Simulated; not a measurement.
# CsPbCl₃: a phonon dispersion with imaginary modes

CsPbCl₃ (space group Pm3̄m, No. 221); a = 5.520 Å. Frequencies computed with LDA by linear response on a 2 × 2 × 2 mesh of wavevectors, at the computed lattice constants.

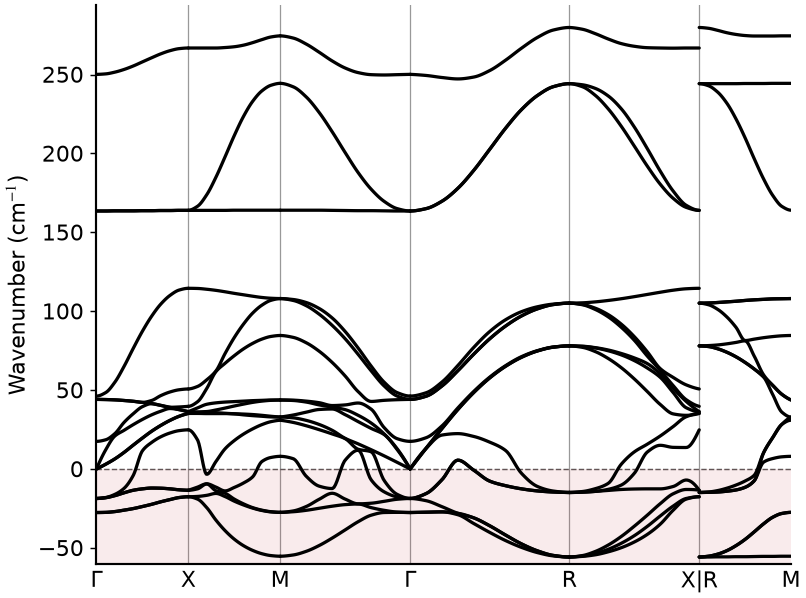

Imaginary frequencies are drawn below zero, as usual. Six branches dip below zero; the softest mode has 55.8i cm⁻¹, at R. In the harmonic approximation the energy therefore falls when the atoms are displaced along that mode, so this structure of CsPbCl₃ isn't a minimum of the energy with LDA. In it Cl has 100 % of the kinetic energy. Interpolated over the whole Brillouin zone, roughly 27 % of the modes are imaginary. Whether the structure survives at higher temperature isn't settled by this: that takes anharmonic calculations.

Run time: 7.9 min on 4 threads of Intel Xeon Platinum 8259CL at 2.50GHz (Skylake/Cascade Lake), shared host (DFPT phonons, LDA, CsPbCl3, 5 atoms, k-mesh 10×10×10, cutoff 420 eV, q-mesh 2×2×2).
